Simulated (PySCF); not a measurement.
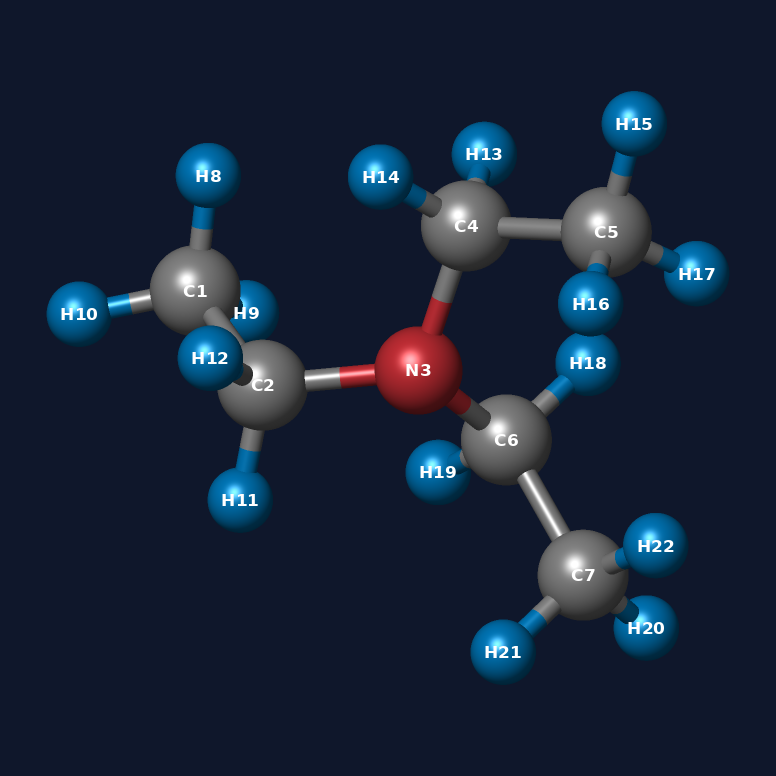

Every bond is drawn as one stick. The geometry was computed by an optimisation with GFN2-xTB. No frequency run is at hand to confirm it as a minimum. Level of theory: PBE0/pcSseg-1 (PySCF 2.14.0).

List the Mayer bond orders of C1–C2, C2–N3, N3–C4, N3–C6, C4–C5, C6–C7 (bonds between heavy atoms, one of each equivalent set).

```csv
bond,Mayer order,length (Å)
C1–C2,1.04,1.535
C2–N3,1.00,1.447
N3–C4,0.97,1.448
N3–C6,0.93,1.454
C4–C5,1.06,1.526
C6–C7,1.05,1.529
```

The PBE0/pcSseg-1 NMR shielding run behind this (22 atoms in its input) took 28 s of wall time on one thread (processor not recorded).
